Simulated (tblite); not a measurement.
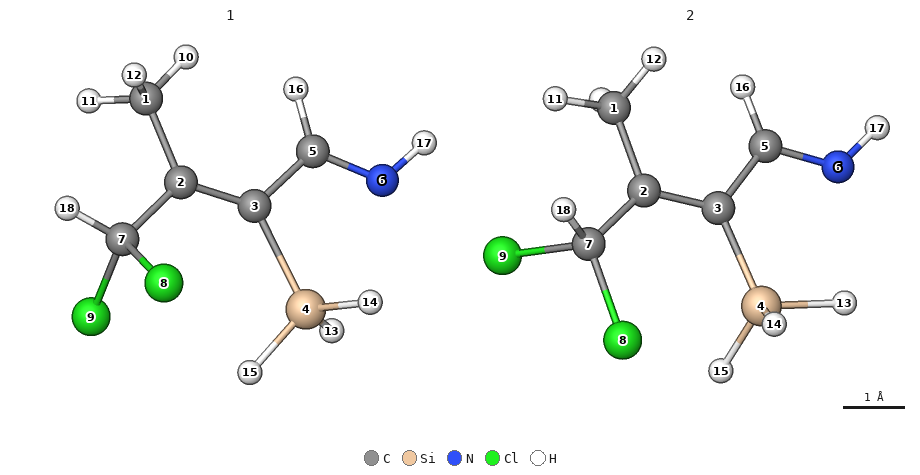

Two geometries of C$_{5}$H$_{9}$Cl$_{2}$NSi, drawn at one scale. One is the start of a relaxation, the other its converged end. Style: ball-and-stick. Shown at a tilt.

Method: GFN2-xTB geometry optimisation, gas phase (tblite). 

Question: Which of the two is the end point?

Answer: Structure 1 is the relaxed one. H13 moves most after the best rigid fit: 1.48 Å. By element the largest moves are H 1.48 Å, Cl 1.34 Å, Si 0.33 Å, N 0.31 Å, C 0.28 Å. Near-neighbour distances that change, for instance: Si4–Cl8 2.629 → 3.400 Å, Si4–N6 2.983 → 2.635 Å, C3–Si4 1.804 → 1.911 Å, C7–Cl8 1.738 → 1.780 Å. Among the angles between lasting bonds that change: Si4–C3–C5 120.6° → 106.6°, H13–Si4–H14 103.9° → 115.6°, C1–C2–C3 116.9° → 126.5°. Among other motions, groups turn about C1–C2 by about 65°, C2–C7 by about 55°, C3–Si4 by about 55°. After 195 geometry steps the energy has fallen by 1.001 eV.

Timing: the GFN2-xTB geometry optimisation behind this (18 atoms in its input) needed 3.7 s (wall time) on one thread of Arm Neoverse N1, with a peak memory of 0.18 GiB. The host was shared with other jobs, which can slow a run.
